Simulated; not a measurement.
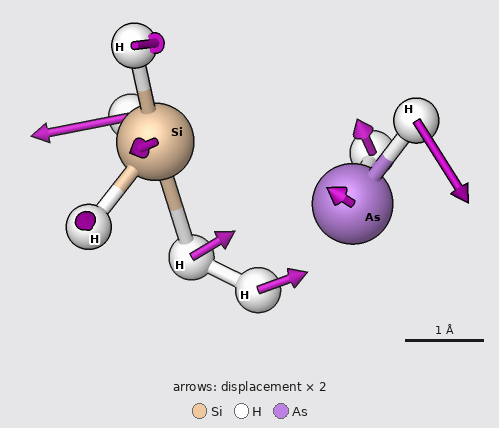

A saddle-point search of SiAsH$_{7}$ (coarse preliminary run). The starting structure is drawn; purple arrows show the displacements, 2 times their true length. The two geometries are superimposed by the best rigid fit.

A ball-and-stick model, seen from a free direction.

The reaction that was planned forms Si1–As7, H2–H6 and breaks Si1–H2, H6–As7 (atoms numbered from 1 in input order).

Level of theory: RKS PBE0-D4/def2-SVP.

> What happened in the run?

The search converged after 22 steps with a largest force component of 0.0007 eV/Å and a curvature of −9.00 eV/Å² along the mode that it followed. An H atom moves most after the best rigid fit: 0.67 Å. Largest moves by element: H 0.67 Å, Si 0.27 Å, As 0.22 Å. Near-neighbour distances that change, for instance: As–H 2.538 → 2.237 Å, As–H 1.985 → 1.738 Å, H–Si 1.881 → 1.790 Å, H–H 0.975 → 1.056 Å. Bond angles that change, for instance: H–Si–H 107.1° → 103.7°. The run took about 3 core-minutes on a shared host.
